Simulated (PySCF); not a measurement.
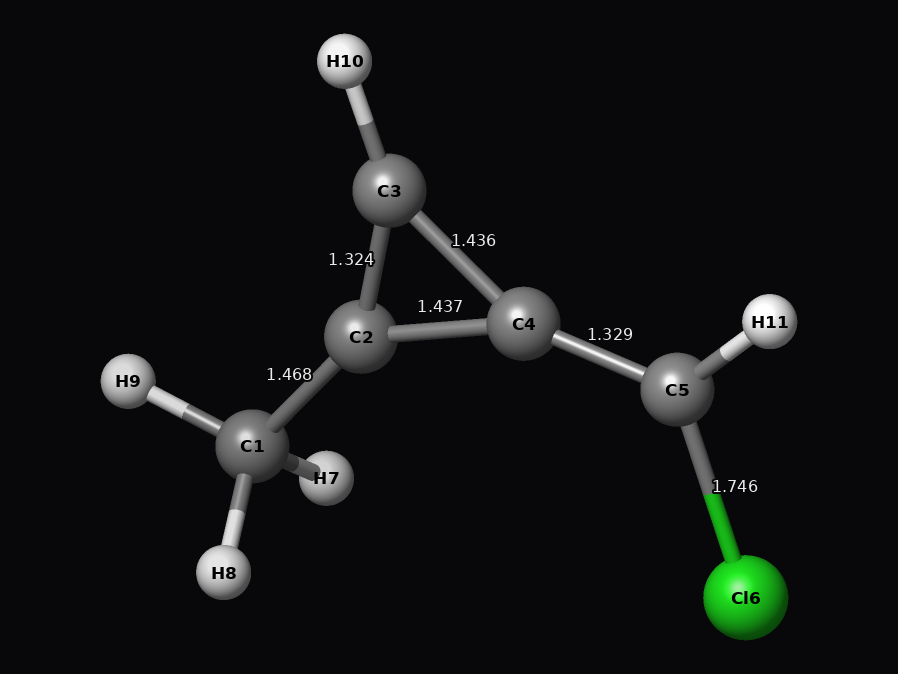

Bond lengths are marked in Å; every bond is drawn as one stick. The geometry was computed by an optimisation with PBE0-D3(BJ)/def2-SVP. No frequency run is at hand to confirm it as a minimum.

**Assign a bond order to each marked bond.**

C1–C2 single; C2–C3 double; C2–C4 single; C3–C4 single; C4–C5 double; C5–Cl6 single.

**Write the SMILES.**

CC1=CC/1=C/Cl

Timing: the PBE0-D3(BJ)/def2-SVP geometry optimisation behind this (11 atoms in its input) took 24 s of wall time on one thread (processor not recorded).
